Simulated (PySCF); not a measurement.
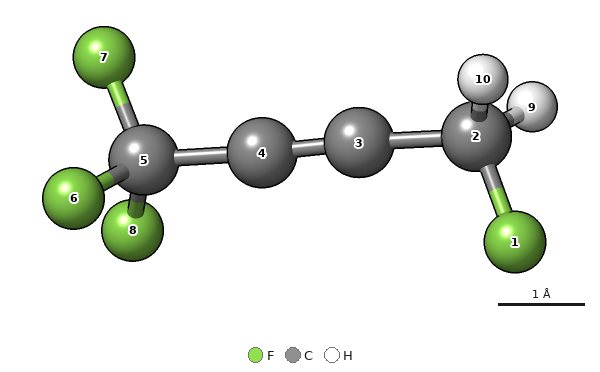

*The input geometry (ball-and-stick view, seen at a tilt; atoms are numbered from 1 in the order of the input).*

## NMR shielding calculation of C4H2F4

- system: C4H2F4, SMILES FCC#CC(F)(F)F
- method: GIAO PBE0/pcJ-1 NMR shielding, non-relativistic, gas phase (PySCF 2.14.0)

The geometry comes from this level: GFN2-xTB. It belongs to a series of runs on one base structure; here: PBE0/pcJ-1; conv 1e-11. Figures and captions count atoms from 1; the log counts them from 0 in places.

**Input**
```
{"job": {"kind": "nmr", "xc": "PBE0", "basis": "pcJ-1", "pop": true, "scf": {"conv": 1e-11}}, "charge": 0, "multiplicity": 1}
F      2.647257     0.457014    -0.657168
C      2.058502     0.087945     0.523040
C      0.620173     0.013388     0.383167
C     -0.565580    -0.028121     0.209125
C     -2.012594    -0.099459     0.055121
F     -2.376445    -0.991602    -0.876052
F     -2.613142    -0.462353     1.199644
F     -2.540312     1.078472    -0.304210
H      2.326335     0.842350     1.273340
H      2.464688    -0.892981     0.800229
```

The first line tells a small driver script what to run in PySCF; the rest is the geometry in Å.

Hardware: 1 CPU thread, shared host.

Command:
```bash
OMP_NUM_THREADS=1 python <driver script> task.json out
```

**What the program printed**
```
final grid: 101992 points
cycle   1  E = -552.1969156323  dE =  1.338e+00  |g| = 1.010e+00  |ddm| = 3.182e+00
cycle   2  E = -552.0316787983  dE =  1.652e-01  |g| = 1.498e+00  |ddm| = 1.543e+00
cycle   3  E = -552.3617323581  dE = -3.301e-01  |g| = 1.275e-01  |ddm| = 8.853e-01
cycle   4  E = -552.3623009045  dE = -5.685e-04  |g| = 1.148e-01  |ddm| = 1.485e-01
cycle   5  E = -552.3653446376  dE = -3.044e-03  |g| = 2.316e-02  |ddm| = 7.449e-02
cycle   6  E = -552.3654563304  dE = -1.117e-04  |g| = 3.360e-03  |ddm| = 1.982e-02
cycle   7  E = -552.3654582750  dE = -1.945e-06  |g| = 1.084e-03  |ddm| = 3.202e-03
cycle   8  E = -552.3654584243  dE = -1.493e-07  |g| = 2.913e-04  |ddm| = 8.737e-04
cycle   9  E = -552.3654584362  dE = -1.187e-08  |g| = 7.828e-05  |ddm| = 2.124e-04
cycle  10  E = -552.3654584374  dE = -1.223e-09  |g| = 1.025e-05  |ddm| = 5.051e-05
cycle  11  E = -552.3654584374  dE = -1.603e-11  |g| = 5.740e-06  |ddm| = 1.131e-05
cycle  12  E = -552.3654584374  dE = -5.912e-12  |g| = 1.710e-06  |ddm| = 4.233e-06
converged SCF energy = -552.3654584374

GIAO shielding tensors (ppm)
atom      isotropic    diamagn.    paramagn.     s11        s22        s33       span
  0 F      427.753     471.423     -43.670    397.002    412.699    473.560     76.558
  1 C      114.250     241.629    -127.379     84.087     89.167    169.496     85.409
  2 C       97.020     257.353    -160.333     12.143     16.492    262.423    250.280
  3 C      101.956     253.666    -151.710     24.231     29.428    252.209    227.978
  4 C       62.000     244.821    -182.821     52.958     66.020     67.021     14.063
  5 F      236.791     473.669    -236.878    148.450    222.300    339.624    191.173
  6 F      235.594     473.000    -237.406    146.769    218.200    341.812    195.044
  7 F      237.034     473.415    -236.381    148.687    222.753    339.661    190.973
  8 H       26.370      27.083      -0.713     21.785     26.729     30.596      8.810
  9 H       26.372      27.143      -0.771     21.792     26.722     30.602      8.810
```

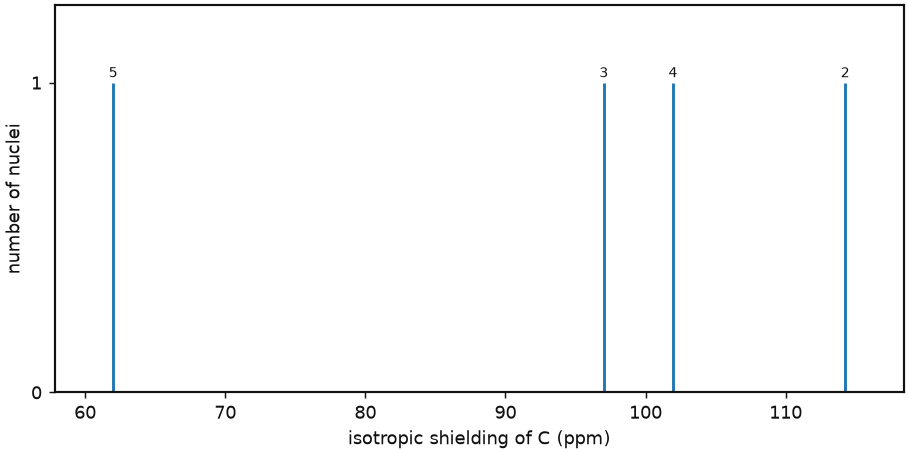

*Isotropic shieldings of the carbon nuclei in this fixed geometry, labelled by atom number; shielding grows to the right, so chemical shift grows to the left.*

The least shielded is C5 (62.0 ppm), the most shielded C2 (114.3 ppm).

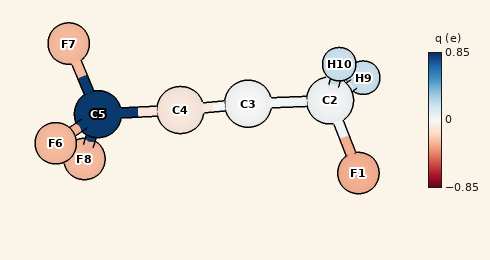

*IAO charges, as the colour of each atom (ball-and-stick view, seen at a tilt; atoms are numbered from 1 in the order of the input).*

By element: F −0.31 to −0.27, C −0.09 to +0.81 and H +0.18 e.

**Key numbers**

```json
{"quantity": "outcome", "value": "converged"}
{"quantity": "total energy", "value": "−552.365458 hartree"}
{"quantity": "HOMO", "value": "−9.07 eV"}
{"quantity": "LUMO", "value": "−0.91 eV"}
{"quantity": "dipole moment", "value": "2.77 D"}
{"quantity": "isotropic shielding, F", "value": "235.6 to 427.8 ppm"}
{"quantity": "isotropic shielding, C", "value": "62.0 to 114.3 ppm"}
{"quantity": "isotropic shielding, H", "value": "26.4 ppm"}
{"quantity": "wall time", "value": "19 s"}
{"quantity": "peak memory", "value": "1 GiB"}
```

**Remarks**

Settings chosen away from the usual ones: PBE0/pcJ-1; conv 1e-11.

Hardware: one thread of Arm Neoverse V2. The machine was shared with other jobs.
